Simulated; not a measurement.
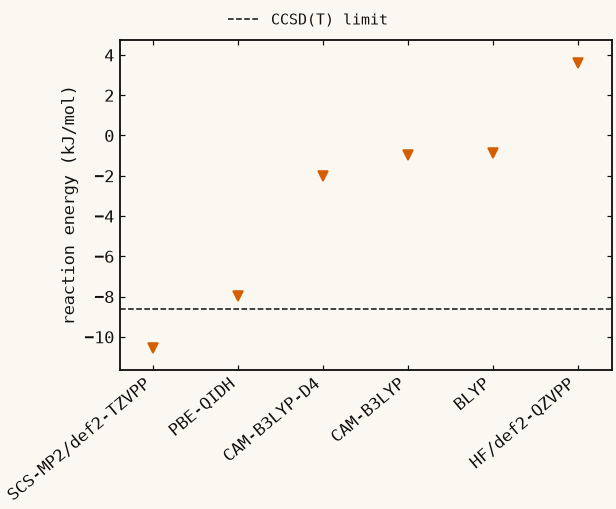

Electronic reaction energy of C₃H₈Cl₃NSi (CC(C)N[Si](Cl)(Cl)Cl) + ZrNH₂Cl₃ ([NH2][Zr]([Cl])([Cl])[Cl]) → C₃H₈Cl₃NZr (CC(C)[NH][Zr]([Cl])([Cl])[Cl]) + SiNH₂Cl₃ (N[Si](Cl)(Cl)Cl) (SMILES in brackets) at several levels (functionals in def2-TZVPP unless a basis is named), isolated molecules at PBE0-D4 triple-zeta geometries, minima by their frequencies, no zero-point or thermal terms. The line is frozen-core CCSD(T) at the basis limit (MP2 extrapolated from triple and quadruple zeta, plus CCSD(T) less MP2 in a smaller set). PBE-QIDH holds a correlation term that converges slowly with the basis, so part of the distance to the limit is basis error. No dispersion term is added to PBE-QIDH, CAM-B3LYP and BLYP. The distance of SCS-MP2/def2-TZVPP to the limit includes basis error. Core potentials past Kr.

Question: What do zero-point energy and temperature add?

Answer: Zero-point change 2.2 kJ/mol; at 298.15 K and 1 bar the CCSD(T) limit plus thermal terms gives an enthalpy of reaction of −7.6 and a free energy of 0.5 kJ/mol (harmonic PBE0-D4 modes, ideal gas).

Question: What range do the values span, the line included?

Answer: From −10.5 kJ/mol (SCS-MP2/def2-TZVPP) to 3.6 kJ/mol (HF/def2-QZVPP).

Known limits of this run: outer-core shells are correlated without core-valence functions, which makes the correlated values less sure; one conformer of each flexible molecule.
